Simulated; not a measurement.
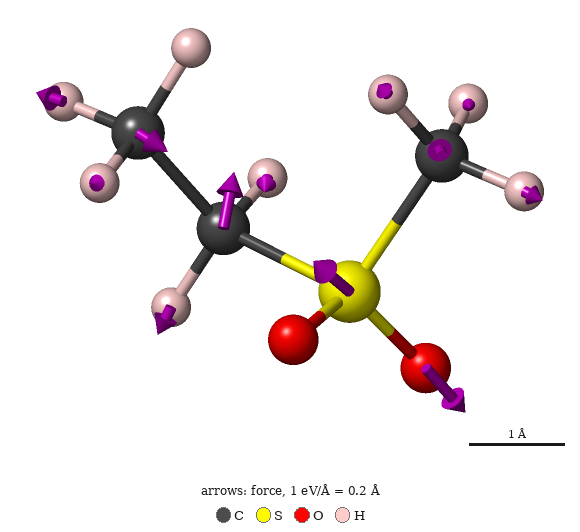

Starting geometry of C3H8O2S (coarse preliminary run) with the computed forces as purple arrows. Style: ball-and-stick. Shown at a tilt.

The start comes from a force field.

Level of theory: RKS PBE-D4/def2-SVP.

Input file:
```yaml
crystal:
  periodic: [false, false, false]
  atoms:
    - {symbol: C, position_ang: [0.044400, -0.842800, 1.496900]}
    - {symbol: C, position_ang: [0.974000, -0.031700, 0.582300]}
    - {symbol: S, position_ang: [0.120400, 1.093300, -0.518800]}
    - {symbol: C, position_ang: [-0.912900, 0.035500, -1.523300]}
    - {symbol: O, position_ang: [1.107500, 1.663000, -1.373600]}
    - {symbol: O, position_ang: [-0.814100, 1.910200, 0.298700]}
    - {symbol: H, position_ang: [0.604200, -1.459600, 2.146500]}
    - {symbol: H, position_ang: [-0.621200, -1.502500, 0.921000]}
    - {symbol: H, position_ang: [-0.528400, -0.117400, 2.069000]}
    - {symbol: H, position_ang: [1.670800, 0.549400, 1.136100]}
    - {symbol: H, position_ang: [1.581600, -0.768600, -0.056300]}
    - {symbol: H, position_ang: [-1.677500, -0.426400, -0.919100]}
    - {symbol: H, position_ang: [-0.264900, -0.754000, -1.983700]}
    - {symbol: H, position_ang: [-1.357800, 0.665200, -2.268300]}
basis:
  gaussian: {orbitals: def2-SVP}
hamiltonian: {xc: pbe, dispersion: d4}
relax: {f_tol: 0.03, max_steps: 200}
```

Run as
```bash
dft run in.yaml --threads 2 --pin off --events-out ev --progress --plain --max-ram 32768MiB --backend cpu
```

**Is this structure relaxed? If not, where do the atoms go?**

It isn't relaxed: the largest force vector, on O5, is 3.79 eV/Å. The final displacements have little in common with the starting forces (cosine between the two patterns 0.20). The largest move after the best rigid fit is that of H13, 0.26 Å. Largest moves by element: H 0.26 Å, C 0.10 Å, O 0.07 Å, S 0.03 Å. Near-neighbour distances that change, for instance: S3–O5 1.425 → 1.481 Å, C1–H7 1.056 → 1.108 Å, C2–H11 1.149 → 1.109 Å, C2–S3 1.791 → 1.830 Å. Bond angles that change, for instance: C1–C2–H11 108.2° → 114.6°, S3–C2–H10 106.8° → 101.0°, C2–C1–H9 106.3° → 110.0°. Over 8 accepted moves (9 points after the start) the energy falls by 0.344 eV. Largest force component: 3 eV/Å at the start, 0.0014 eV/Å at the end. The line search rejected the trial step at point 8 of the run, counted from 0. The forces were under the threshold at step 5 (counted from 0), but the run went on from there.

Run time: the run behind this (14 atoms in its input) took 30 s on 2 threads of AMD EPYC 7R13. The host was shared, so the time is rough. The program was a development build.
